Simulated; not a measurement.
## H-terminated Si(111) with 1 oxygen atom in back bonds of a 2×2 cell: bands and core levels

Aim: core-level components, unfolded bands and work function of H-terminated Si(111) with 1 oxygen atom in back bonds of a 2×2 cell.

Calculated with an electronic-structure code; DFT, PBE, plane-wave PAW, scalar-relativistic; PAW set soft_1.

**1. Set-up**

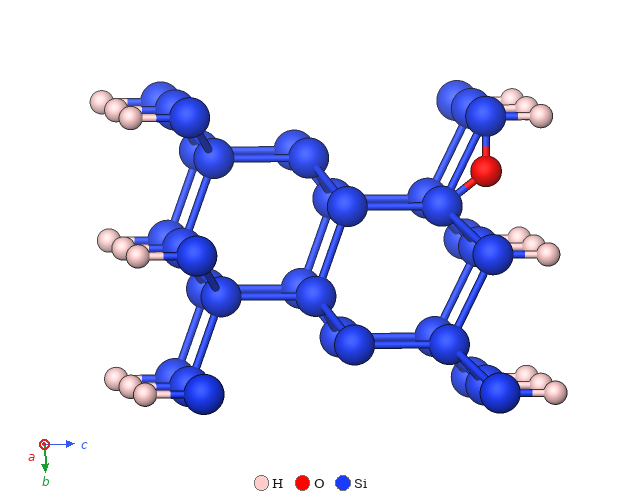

The cell as given, from the side, with the c axis across the page (hydrogen pink, oxygen red, silicon blue). Some periodic images of atoms are drawn too.

The cell holds 33 atoms: 8 H, 1 O and 24 Si. Cell: a = 7.679 Å, b = 7.679 Å, c = 24.184 Å, α = 90.0°, β = 90.0°, γ = 60.0°. It derives from Si. How the cell was made: terminated face; group: H; share of top atoms: 1; rest: H; oxygen in back bonds: 1; lower face: H. Regions: ad, 5 atoms (4 H and 1 O); L1, 4 atoms (4 Si); L2, 4 atoms (4 Si); L3, 4 atoms (4 Si); mid, 4 atoms (4 Si); rest, 12 atoms (8 Si and 4 H). Vacuum lies along c.

**2. Relaxation**

The cut or typed positions aren't at rest, and spectra shift with geometry, so the relaxation comes first. 12 atoms are held to stand for the bulk. A dipole correction cancels the field between unlike faces.

Contents of input.yaml:

```yaml
crystal:
  lattice:
    - [7.6791796437, 0.0, 0.0]
    - [3.8395898218, 6.6503646517, 0.0]
    - [0.0, 0.0, 24.1837769138]
  atoms:
    - { symbol: H, position: [0.0, 0.0, 0.710549761] }
    - { symbol: H, position: [0.5, 0.0, 0.710549761] }
    - { symbol: H, position: [0.0, 0.5, 0.710549761] }
    - { symbol: H, position: [0.5, 0.5, 0.710549761] }
    - { symbol: O, position: [0.897870705, 0.20425859, 0.654236122] }
    - { symbol: Si, position: [0.0, 0.0, 0.653900215] }
    - { symbol: Si, position: [0.5, 0.0, 0.653900215] }
    - { symbol: Si, position: [0.0, 0.5, 0.653900215] }
    - { symbol: Si, position: [0.5, 0.5, 0.653900215] }
    - { symbol: Si, position: [0.833333333, 0.333333333, 0.609086991] }
    - { symbol: Si, position: [0.333333333, 0.333333333, 0.609086991] }
    - { symbol: Si, position: [0.833333333, 0.833333333, 0.609086991] }
    - { symbol: Si, position: [0.333333333, 0.833333333, 0.609086991] }
    - { symbol: Si, position: [0.833333333, 0.333333333, 0.511862353] }
    - { symbol: Si, position: [0.333333333, 0.333333333, 0.511862353] }
    - { symbol: Si, position: [0.833333333, 0.833333333, 0.511862353] }
    - { symbol: Si, position: [0.333333333, 0.833333333, 0.511862353] }
    - { symbol: Si, position: [0.166666667, 0.166666667, 0.47945414] }
    - { symbol: Si, position: [0.666666667, 0.166666667, 0.47945414] }
    - { symbol: Si, position: [0.166666667, 0.666666667, 0.47945414] }
    - { symbol: Si, position: [0.666666667, 0.666666667, 0.47945414] }
    - { symbol: Si, position: [0.166666667, 0.166666667, 0.382229501] }
    - { symbol: Si, position: [0.666666667, 0.166666667, 0.382229501] }
    - { symbol: Si, position: [0.166666667, 0.666666667, 0.382229501] }
    - { symbol: Si, position: [0.666666667, 0.666666667, 0.382229501] }
    - { symbol: Si, position: [0.0, 0.0, 0.349821288] }
    - { symbol: Si, position: [0.5, 0.0, 0.349821288] }
    - { symbol: Si, position: [0.0, 0.5, 0.349821288] }
    - { symbol: Si, position: [0.5, 0.5, 0.349821288] }
    - { symbol: H, position: [0.0, 0.0, 0.289450239] }
    - { symbol: H, position: [0.5, 0.0, 0.289450239] }
    - { symbol: H, position: [0.0, 0.5, 0.289450239] }
    - { symbol: H, position: [0.5, 0.5, 0.289450239] }
kpoints:
  mp_grid: { grid: [3, 3, 1] }
scf:
  occupations: { method: fermi_dirac, width: 0.02 }
  n_extra_bands: 23
hamiltonian:
  xc: pbe
  pseudopotentials: { kind: paw, paw: { folder: soft_1 } }
output:
  forces: true
  write_potential: true
  volumetric_format: []
efield:
  axis: 3
  dipole_correction: true
relax:
  f_tol: 0.03
  max_steps: 70
  constraints: [{ sites: [21, 22, 23, 24, 25, 26, 27, 28, 29, 30, 31, 32] }]
```

The run is started by

```
> dft run input.yaml --threads 4 --pin off --max-ram 11264MiB --backend cpu --events-out ev --progress --plain --runs-dir out
```

Numbers of over 12 decimals in the logs are rounded to 6 here.

Output:

```text
scf.n_extra_bands = 23 over 55 filled bands (N_el = 110.0): the run solves 78 bands
Engine: dft, x86_64-unknown-linux-gnu
Pseudopotentials: kind: paw
Pseudopotential: H, paw, valence charge 1, recommended cutoff 420 eV (normal), soft_1/H.paw
Pseudopotential: O, paw, valence charge 6, recommended cutoff 420 eV (normal), soft_1/O.paw
Pseudopotential: Si, paw, valence charge 4, recommended cutoff 420 eV (normal), soft_1/Si.paw
Functional definition: PBE
  parameter kappa = 0.804
  parameter beta = 0.066725
  exchange = pbe_x(kappa = kappa, mu = beta*pi^2/3)
  correlation = pbe_c(beta = beta)
Crystal: 33 atoms, lattice volume = 1235.050 Å³
Basis set: ecut = 420 eV, 24063 PW (Γ), exchange–correlation on 108×108×324 points (8 copies of the dense FFT grid, shifted against one another)
Bands: 78, of which v1, the nominal top of the filled ones, is band 55 counted from 1 (54 counted from 0)
Symmetry: 2 space group operations
Space group: Cm (ITA 8), of the structure as read, at distance tolerance 1.1e-4 Å
k-points: 4 of 9 (time reversal used)
Non-local potential: H, projectors of the file, l = 0: 2, l = 1: 1
Non-local potential: O, projectors of the file, l = 0: 2, l = 1: 2, l = 2: 1
Non-local potential: Si, projectors of the file, l = 0: 2, l = 1: 2, l = 2: 1
PAW form: soft (Blöchl's): semilocal exchange-correlation on the pseudo side does not see the compensation charge
PAW one-centre angular grid: H, 110 points (default); XC on 64 Gauss nodes
PAW one-centre angular grid: O, 110 points (default); XC on 64 Gauss nodes
PAW one-centre angular grid: Si, 110 points (default); XC on 64 Gauss nodes
Initial density: superposition of atomic densities (neutral atoms: chi_scale 0, normalization atom)
Initial wavefunctions: pseudopotential atomic-orbital guess
Functional: x = pbe(κ = 0.804, μ = 0.219515), c = pbe(β = 0.066725)
SCF iter   1: F=—  HF=-15954.423737 eV  |F-HF|=—  |Δ(HF+E_count)|=         —  Δρ=5.15e-2  dr2=2.82e1  ethr=3.10e-3  p=0.000 e·Å  D=6.60e-9 V/Å  ΔV_dip=-0.00 eV  dr2_dipole=6.83e-2  V_vac-E_F(+/−)=6.03/6.03 eV  ⟨swp⟩=10.2  Hψ=2134  notcnv=0  defer=12
efield: sawtooth ramp at fractional position 0.9500 (placed from the atoms, in the widest stretch of the axis that holds none; the zero of the levels goes with the place), width 0.1000; the density the first Hamiltonian is built on has a dipole p = 0.000 e·Å; the dipole correction subtracts the counter field D = 6.60e-9 V/Å, which shifts the + side's vacuum level by -0.00 eV against the − side's; the planar-averaged density in the ramp window peaks in size at 2.9e-6 e/Å³
preconditioner: auto → Resta (q_TF=auto, 1.823 Å⁻¹)  ε∞=2.7  [insulator: Δε(μ)=1.030 eV  Ē_g=8.275 eV  σ=0.020 eV  W_gap=1.00  n_scr=134 (ndim 8)  ℏωp=10.9 eV  f_vac=0.475  D(μ)=0.00/eV (n_scr^D=0)  ε∞_Penn≈2.7  vacuum switching on, ρ_ref=5.0e-3 e/Å³]
SCF iter   2: F=—  HF=-15947.147031 eV  |F-HF|=—  |Δ(HF+E_count)|=    7.28e0  Δρ=2.14e-2  dr2=5.63e0  ethr=3.10e-3  p=-0.170 e·Å  D=-2.49e-2 V/Å  ΔV_dip=0.60 eV  dr2_dipole=1.38e-1  V_vac-E_F(+/−)=5.56/4.96 eV  ⟨swp⟩=4.5  Hψ=923  notcnv=0  defer=62
SCF iter   3: F=—  HF=-15945.949257 eV  |F-HF|=—  |Δ(HF+E_count)|=    1.20e0  Δρ=8.32e-3  dr2=1.87e0  ethr=3.10e-3  p=0.209 e·Å  D=3.06e-2 V/Å  ΔV_dip=-0.74 eV  dr2_dipole=4.53e-1  V_vac-E_F(+/−)=4.01/4.75 eV  ⟨swp⟩=4.2  Hψ=688  notcnv=0  defer=59
SCF iter   4: F=—  HF=-15945.749422 eV  |F-HF|=—  |Δ(HF+E_count)|=   2.00e-1  Δρ=2.73e-3  dr2=1.20e0  ethr=1.70e-3  p=-0.239 e·Å  D=-3.50e-2 V/Å  ΔV_dip=0.85 eV  dr2_dipole=5.99e-1  V_vac-E_F(+/−)=4.34/3.49 eV  ⟨swp⟩=4.5  Hψ=618  notcnv=0  defer=61
SCF iter   5: F=—  HF=-15945.634289 eV  |F-HF|=—  |Δ(HF+E_count)|=   1.15e-1  Δρ=1.25e-3  dr2=2.69e-2  ethr=1.09e-3  p=-0.014 e·Å  D=-1.98e-3 V/Å  ΔV_dip=0.05 eV  dr2_dipole=8.23e-6  V_vac-E_F(+/−)=3.90/3.85 eV  ⟨swp⟩=3.8  Hψ=396  notcnv=0  defer=60
SCF iter   6: F=—  HF=-15945.644585 eV  |F-HF|=—  |Δ(HF+E_count)|=   1.03e-2  Δρ=6.03e-4  dr2=9.44e-3  ethr=2.44e-5  p=-0.015 e·Å  D=-2.23e-3 V/Å  ΔV_dip=0.05 eV  dr2_dipole=2.09e-4  V_vac-E_F(+/−)=3.77/3.71 eV  ⟨swp⟩=3.5  Hψ=533  notcnv=0  defer=60
SCF iter   7: F=—  HF=-15945.646299 eV  |F-HF|=—  |Δ(HF+E_count)|=   1.71e-3  Δρ=1.76e-4  dr2=1.65e-3  ethr=8.58e-6  p=-0.016 e·Å  D=-2.34e-3 V/Å  ΔV_dip=0.06 eV  dr2_dipole=4.67e-4  V_vac-E_F(+/−)=3.75/3.69 eV  ⟨swp⟩=3.0  Hψ=507  notcnv=0  defer=60
SCF iter   8: F=—  HF=-15945.646338 eV  |F-HF|=—  |Δ(HF+E_count)|=   3.88e-5  Δρ=6.10e-5  dr2=1.30e-4  ethr=1.50e-6  p=-0.011 e·Å  D=-1.66e-3 V/Å  ΔV_dip=0.04 eV  dr2_dipole=4.44e-5  V_vac-E_F(+/−)=3.73/3.69 eV  ⟨swp⟩=2.2  Hψ=333  notcnv=0  defer=60
SCF iter   9: F=-15945.646356 eV  HF=-15945.646360 eV  |F-HF|=4.50e-6  |Δ(HF+E_count)|=   2.25e-5  Δρ=1.58e-5  dr2=8.07e-6  ethr=2.05e-8  p=-0.008 e·Å  D=-1.23e-3 V/Å  ΔV_dip=0.03 eV  dr2_dipole=1.31e-7  V_vac-E_F(+/−)=3.72/3.69 eV  ⟨swp⟩=12.0  Hψ=2837  notcnv=0
SCF 1 converged in 9 iterations: F = -15945.646356 eV  dr2 = 8.07e-6
  greatest PAW one-centre occupation: 0.912 electrons in one spin orbital (limit 2), on the O atom at site 4 (counted from 0), in its partial waves of l = 0
relax step   1: F+E_penalty+E_count = -15945.64635554 eV  Δ(F+E_penalty+E_count) = +0.000e0 eV  max|allowed force component| = 2.155e1 eV/Å  Δτ_max = 0.0000 Å  (9 SCF iters, dr2 threshold 2.25e-5 eV, accepted)
Initial density: handed on by an earlier stage of this run
Initial wavefunctions: those handed on with the density
iter 1 solved again at ethr=6.33e-4 eV; its pass at ethr=3.10e-3 eV (dr2=6.96e-1 eV) is discarded
SCF iter   1: F=—  HF=-15951.167976 eV  |F-HF|=—  |Δ(HF+E_count)|=         —  Δρ=9.90e-3  dr2=7.60e-1  ethr=6.33e-4  p=-0.008 e·Å  D=-1.23e-3 V/Å  ΔV_dip=0.03 eV  dr2_dipole=1.86e-3  V_vac-E_F(+/−)=3.90/3.87 eV  ⟨swp⟩=1.5  Hψ=1412  notcnv=0  defer=55
efield: sawtooth ramp at fractional position 0.9500 (handed on by an earlier solve), width 0.1000; the density the first Hamiltonian is built on has a dipole p = -0.008 e·Å; the dipole correction subtracts the counter field D = -1.23e-3 V/Å, which shifts the + side's vacuum level by +0.03 eV against the − side's; the planar-averaged density in the ramp window peaks in size at 3.9e-6 e/Å³
eigensolver tolerance schedule calibrated: the retry pair's looser diagonalisation under-reported the residual by θ = 0.08 (0.12/decade); ethr = c·dr2/N_el runs at the constant in force after the calibration composes with the one it found (an armed cap, an earlier calibration), c = 6.7e-2
[...]
preconditioner: auto → Resta (q_TF=auto, 1.823 Å⁻¹)  ε∞=2.9  [insulator: Δε(μ)=1.116 eV  Ē_g=7.942 eV  σ=0.020 eV  W_gap=1.00  n_scr=134 (ndim 8)  ℏωp=11.0 eV  f_vac=0.510  D(μ)=0.00/eV (n_scr^D=0)  ε∞_Penn≈2.9  vacuum switching on, ρ_ref=4.6e-3 e/Å³]
SCF iter   2: F=—  HF=-15953.259125 eV  |F-HF|=—  |Δ(HF+E_count)|=   1.29e-4  Δρ=2.84e-6  dr2=9.24e-8  ethr=9.09e-11  p=-0.080 e·Å  D=-1.17e-2 V/Å  ΔV_dip=0.28 eV  dr2_dipole=1.18e-8  V_vac-E_F(+/−)=4.45/4.17 eV  ⟨swp⟩=9.2  Hψ=2476  notcnv=0
SCF iter   3: F=-15953.259125 eV  HF=-15953.259125 eV  |F-HF|=7.82e-9  |Δ(HF+E_count)|=   1.41e-8  Δρ=1.52e-6  dr2=2.76e-8  ethr=8.40e-11  p=-0.080 e·Å  D=-1.18e-2 V/Å  ΔV_dip=0.28 eV  dr2_dipole=2.15e-9  V_vac-E_F(+/−)=4.45/4.17 eV  ⟨swp⟩=8.0  Hψ=2155  notcnv=0
SCF 11 converged in 3 iterations: F = -15953.259125 eV  dr2 = 2.76e-8
relax step  11: F+E_penalty+E_count = -15953.25912455 eV  Δ(F+E_penalty+E_count) = -1.291e-7 eV  max|allowed force component| = 1.897e-2 eV/Å  Δτ_max = 0.0000 Å  (3 SCF iters, accepted)
NSCF: frozen V_eff on 4 k-points
the band table was solved once a step of the walk had ended and its energy, with any forces and stress, was formed, with the checks that follow a solve (2247 applications of the Hamiltonian). They found nothing against the state; the energy, forces and stress were not computed again (output.eigenvalues in the input reference)
WARN: The output density's exchange-correlation potential varies sharply where the density is thin. Do not read a vacuum level from v_tot or v_xc, or from such a field of the output density. On a cell that repeats whose density bears no net charge and no dipole along the vacuum's axis use v_es (v_loc + v_h of the components); under efield.dipole_correction with no amplitude use v_es + v_field, which holds any externa [...]
SCF converged after 3 iterations
Free energy (F): -15953.259125 eV
Harris-Foulkes:  -15953.259125 eV  (|F-HF|=7.82e-9)
Internal energy: -15953.259125 eV  (E = F + TS)
E sigma→0 (E₀):  -15953.259125 eV
Fermi energy:    0.111515 eV
Dipole field:    D = -0.011732 V/Å  (p = -0.080076 e·Å, saw-weighted, corrected)
Work function:   Φ+ = 4.4518 eV   Φ− = 4.1680 eV
Levels:          The Fermi level and band energies are counted from a zero that moves with the ramp; work functions are not
--- Per-component energies (eV) ---
  E_band       = -617.632239
  E_kinetic    = 1257.370790
  E_local      = -29703.267751  (includes V_loc(G=0)·N_el)
  E_nonlocal   = 605.886773
  E_hartree    = 14319.264018
  E_xc         = -1496.200728
  E_vxc        = -1326.603800  (∫ρ·V_xc dr)
  E_paw        = -12447.310960  (= ΣΔE_a)
  E_vpaw       = -89.727260  (= ΣTr[D̂ρ^β])
  E_aug_tail   = -0.006169  (compensation charges beyond the density's cutoff)
  E_efield     = 0.000470  (sawtooth field / dipole correction)
  E_vefield    = 0.185059  (∫n·V_field dr)
  E_ewald      = 11511.004433
  E_smearing   = -0.000000  (= −TS)
  E_closure    = -0.000000  (closes the sum)
  Σ components = -15953.259125   (vs F -15953.259125, Δ=0.00e0)
--- Forces (eV/Å), atoms counted from 1 ---
  atom   1  H      0.00000000    -0.00691521     0.00272689
  atom   2  H     -0.00000000     0.00040687    -0.00055848
  atom   3  H     -0.00144536    -0.00063688    -0.00177487
  atom   4  H      0.00144536    -0.00063688    -0.00177487
  atom   5  O     -0.00000000     0.01897341     0.00027645
  atom   6  Si     0.00000000    -0.00900726    -0.00174888
  atom   7  Si    -0.00000000     0.00085558     0.00215328
  atom   8  Si    -0.00109590    -0.00155223     0.00297516
  atom   9  Si     0.00109590    -0.00155223     0.00297516
  atom  10  Si    -0.00000000     0.00277607     0.00102772
  atom  11  Si     0.00000000    -0.00011661    -0.00443382
  atom  12  Si    -0.00098886    -0.00240131    -0.00103230
  atom  13  Si     0.00098886    -0.00240131    -0.00103230
  atom  14  Si    -0.00000000     0.00211295     0.00110506
  atom  15  Si     0.00000000    -0.00124376     0.00019585
  atom  16  Si     0.00220790     0.00037180     0.00145975
  atom  17  Si    -0.00220790     0.00037180     0.00145975
  atom  18  Si     0.00240645     0.00114363    -0.00262018
  atom  19  Si    -0.00240645     0.00114363    -0.00262018
  atom  20  Si     0.00000000    -0.00122418    -0.00006316
  atom  21  Si    -0.00000000     0.00045555    -0.00221507
  atom  22  Si    -0.04159245     0.07412736    -0.08939444
  atom  23  Si     0.04159245     0.07412736    -0.08939444
  atom  24  Si     0.00000000    -0.00362560    -0.14783004
  atom  25  Si     0.00000000    -0.14798370     0.02862499
  atom  26  Si     0.00000000    -0.00643290     0.84713907
  atom  27  Si    -0.00000000     0.02931542     0.93078319
  atom  28  Si    -0.00563823    -0.00679968     0.80718904
  atom  29  Si     0.00563823    -0.00679968     0.80718904
  atom  30  H     -0.00000000     0.00154960    -0.77290325
  atom  31  H      0.00000000    -0.02192228    -0.76308214
  atom  32  H      0.00625265     0.00680829    -0.77741421
  atom  33  H     -0.00625265     0.00680829    -0.77741421
  max |Σ_I F_I| component: 9.59e-5 eV/Å
--- Band table (eV) ---
  k-point 0: bands = [... 51 lower, -1.0724, -0.9023, -0.5202, -0.4478, 0.6684, 0.7728, 0.8120, 1.1573, ... 19 higher]
  k-point 1: bands = [... 51 lower, -1.5806, -1.4794, -0.9924, -0.5058, 0.8621, 1.1829, 1.6047, 1.6218, ... 19 higher]
  k-point 2: bands = [... 51 lower, -1.6408, -1.4930, -1.2575, -0.8980, 0.9332, 1.4645, 1.5676, 1.6980, ... 19 higher]
  k-point 3: bands = [... 51 lower, -1.6954, -1.6586, -1.5873, -1.1638, 1.5665, 2.0349, 2.1028, 2.2076, ... 19 higher]
--- Relaxed structure (11 steps of the walk, 11 accepted, 0 SCFs on fresh bases) ---
  F+E_penalty+E_count = -15953.25912455 eV   max|allowed force component| = 1.897e-2 eV/Å
  atoms:
    - { symbol: H, position: [0.080066, -0.160132, 0.709041] }
    - { symbol: H, position: [0.498965, 0.00207009, 0.704308] }
    - { symbol: H, position: [-0.00390468, 0.524685, 0.703868] }
    - { symbol: H, position: [0.479220, 0.524685, 0.703868] }
    - { symbol: O, position: [0.908238, 0.183524, 0.664607] }
    - { symbol: Si, position: [0.030178, -0.060355, 0.653458] }
    - { symbol: Si, position: [0.495833, 0.00833444, 0.642212] }
    - { symbol: Si, position: [-0.00375948, 0.518450, 0.641772] }
    - { symbol: Si, position: [0.485310, 0.518450, 0.641772] }
    - { symbol: Si, position: [0.818139, 0.363722, 0.616234] }
    - { symbol: Si, position: [0.329103, 0.341794, 0.610139] }
    - { symbol: Si, position: [0.826220, 0.843428, 0.607749] }
    - { symbol: Si, position: [0.330352, 0.843428, 0.607749] }
    - { symbol: Si, position: [0.837399, 0.325201, 0.516827] }
    - { symbol: Si, position: [0.332691, 0.334617, 0.512668] }
    - { symbol: Si, position: [0.831990, 0.833929, 0.511147] }
    - { symbol: Si, position: [0.334081, 0.833929, 0.511147] }
    - { symbol: Si, position: [0.166065, 0.167739, 0.479760] }
    - { symbol: Si, position: [0.666196, 0.167739, 0.479760] }
    - { symbol: Si, position: [0.166416, 0.667168, 0.479489] }
    - { symbol: Si, position: [0.670142, 0.659715, 0.480513] }
    - { symbol: Si, position: [0.166667, 0.166666667, 0.382229501] }
    - { symbol: Si, position: [0.666667, 0.166666667, 0.382229501] }
    - { symbol: Si, position: [0.166667, 0.666666667, 0.382229501] }
    - { symbol: Si, position: [0.666667, 0.666666667, 0.382229501] }
    - { symbol: Si, position: [0.0, 0.0, 0.349821288] }
    - { symbol: Si, position: [0.500000, 0, 0.349821288] }
    - { symbol: Si, position: [-5.551115123125783e-17, 0.500000, 0.349821288] }
    - { symbol: Si, position: [0.5, 0.500000, 0.349821288] }
    - { symbol: H, position: [0.0, 0.0, 0.289450239] }
    - { symbol: H, position: [0.500000, 0, 0.289450239] }
    - { symbol: H, position: [-5.551115123125783e-17, 0.500000, 0.289450239] }
    - { symbol: H, position: [0.5, 0.500000, 0.289450239] }
```

The job ended after 41 s (4 threads of AMD EPYC 9B45 (Zen 5), shared host; peak memory 2.1 GiB).

(Continued in part 2 of 3.)

[Logs are printed without paths, hosts, clocks, repeated set-up lines and the standing remarks that a program may print on its own settings, such as how far it seeks lower states.]

[Hosts, paths, dates, database ids (printed as entryN), source tags and the programs' standing remarks are cut or masked in the printed files.]

[Maps of the electrostatic potential energy from the program leave out the sawtooth potential of an applied field or a dipole correction, so their vacuum need not be flat; work functions include it.]
